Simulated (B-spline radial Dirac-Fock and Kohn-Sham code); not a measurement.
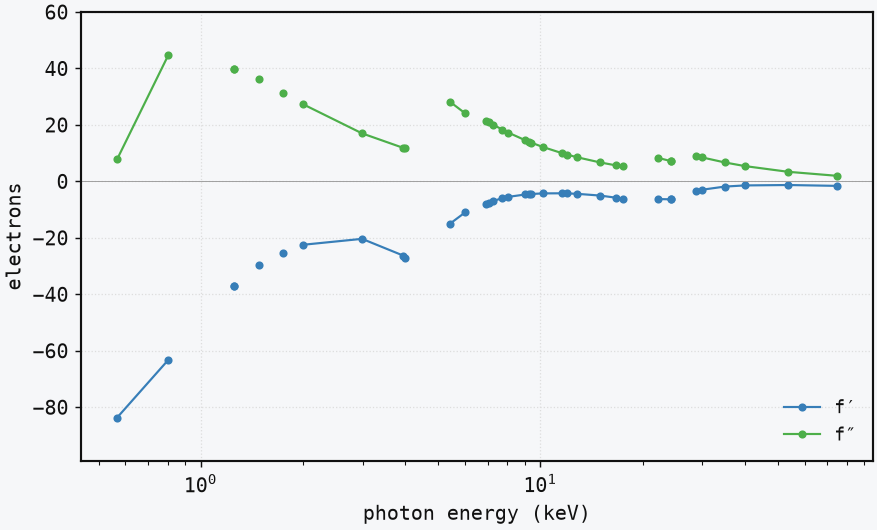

Anomalous X-ray scattering factors f′ and f″ against photon energy at the marked points (none within 2.5 % of an edge; lines break at edges). Species: the californium atom. The calculation used a dispersion relation over the photoeffect in a Dirac–Hartree–Slater potential, tabulated edges, no fine structure (a B-spline radial code).

Q: What are f′ and f″ at Cu Kα?

A: f′ = −5.49 and f″ = 17.3 electrons at 8.048 keV.

Q: At which of the marked points is f′ most negative?

A: At 567.1 eV, f′ = −83.7.

Q: What are f′ and f″ at Mo Kα?

A: f′ = −6.30 and f″ = 5.27 electrons at 17.48 keV.
